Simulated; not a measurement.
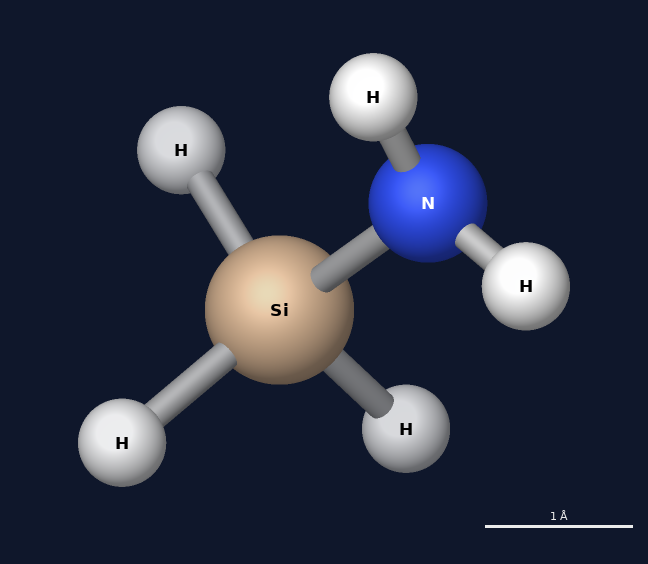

Ball-and-stick drawing of a structure. Every bond is drawn as one stick, whatever its order.

Computed geometry: PBE0-D4/def2-TZVP optimisation.

**What is the molecular formula?**

H5NSi, 7 atoms: 5 hydrogen, 1 nitrogen and 1 silicon.

**Give the symmetry (Schoenflies symbol).**

Cs.

**How many atoms are distinct by symmetry?**

5: 1 Si, 1 H, 2 H, 1 N, 2 H.

The parts below concern this one geometry. Atoms keep their numbers from picture to picture.

### Geometry

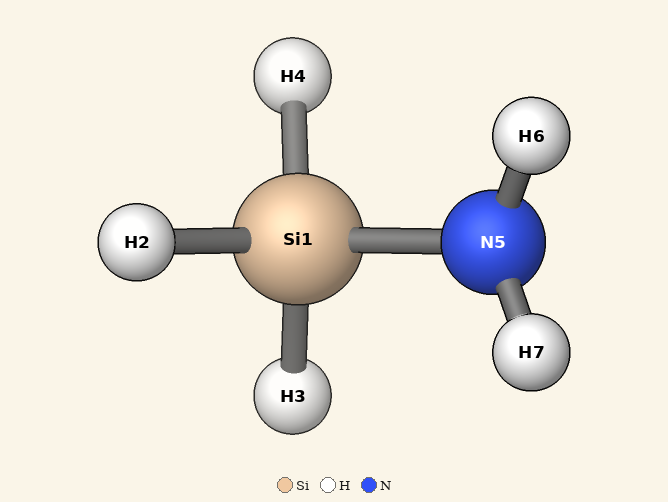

The atoms are numbered.

Which atoms are bonded, and how long are the bonds?

```tsv
bond	length (Å)
Si1–H2	1.494
Si1–H3	1.486
Si1–H4	1.486
Si1–N5	1.720
N5–H6	1.007
N5–H7	1.007
```

### Vibrations

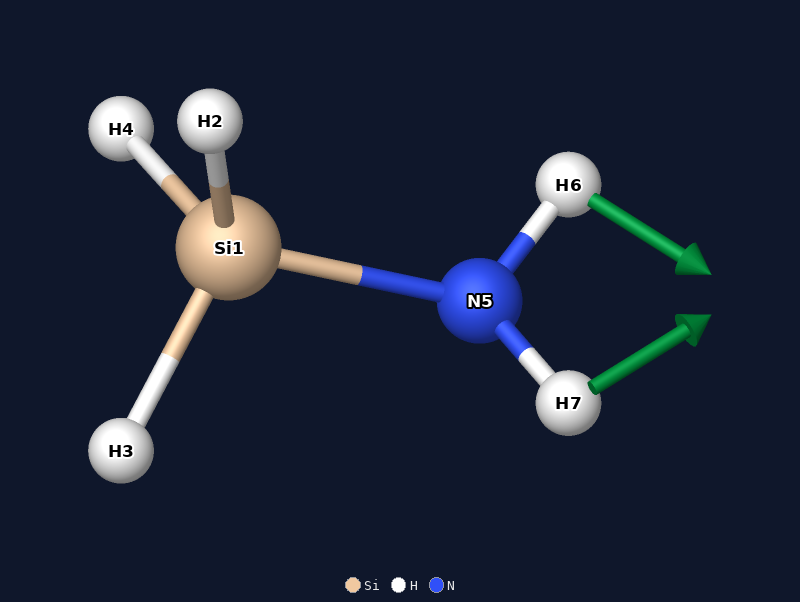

The arrows show one normal mode. Harmonic vibrations computed with RKS PBE0-D4/def2-TZVP at a stationary point of the same level.

**What kind of motion is it?**

Mostly angle bending.

**Estimate its harmonic wavenumber.**

1585 cm⁻¹; it is mode 10 of 15 counted from the lowest.

### Thermal motion

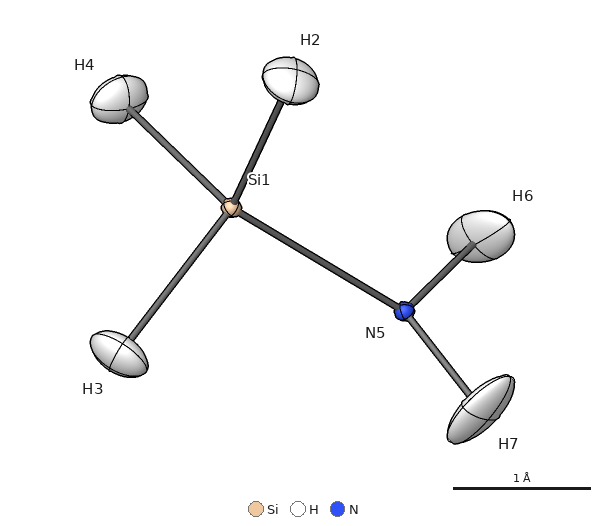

Displacement ellipsoids at the 50 % level, from the internal vibrations of the free molecule (harmonic, no overall translation or rotation; no half-axis is drawn under 0.075 Å). Vibrations computed with RKS PBE0-D4/def2-TZVP. Temperature: 0 K (zero-point motion alone).

Give the displacement parameters, one line for each set of equivalent atoms.

```csv
atom,U_eq (Å²),rms amplitudes (Å)
Si1,0.00017,"0.011, 0.011, 0.016"
H2,0.0146,"0.087, 0.130, 0.139"
"H3, H4",0.0155,"0.085, 0.126, 0.153"
N5,0.00061,"0.017, 0.023, 0.032"
"H6, H7",0.0245,"0.068, 0.131, 0.227"
```

### Charges

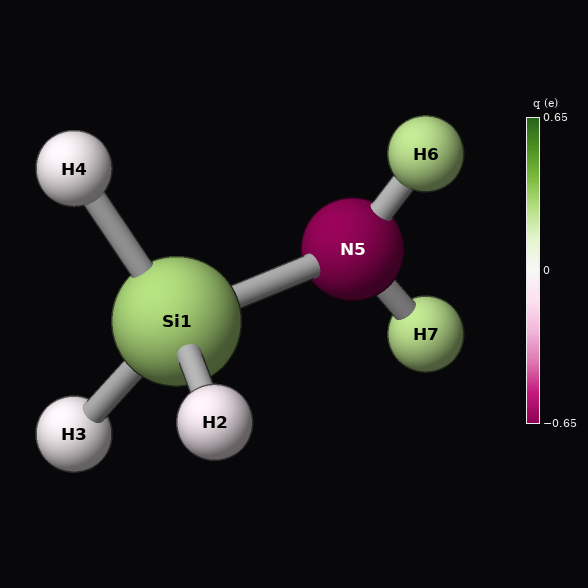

Atoms are coloured by their Mulliken charges. Properties computed with RKS PBE0-D4/def2-TZVP.

**Which atom carries the highest charge (most positive or least negative)?**

Si1 (0.28 e).

**And the lowest?**

N5 (−0.63 e).

Give the Mulliken charges atom by atom.

```tsv
atom	value (e)
Si1	0.28
H2	−0.05
H3	−0.03
H4	−0.03
N5	−0.63
H6	0.24
H7	0.24
```

Mulliken values depend strongly on the basis set and can even reverse the polarity of a bond.

Wall times with 7 atoms in the input: PBE0-D4/def2-TZVP relaxation, 3.8 s; PBE0-D4/def2-TZVP vibrational analysis, 16 s. They ran on 4 threads of Arm Neoverse V1. Launch command: `dft run in.yaml --threads 4 --pin off --events-out ev --progress --plain --max-ram 9574MiB`. Each time covers all that its run computed. The hosts were shared with other jobs. The program was a development build.
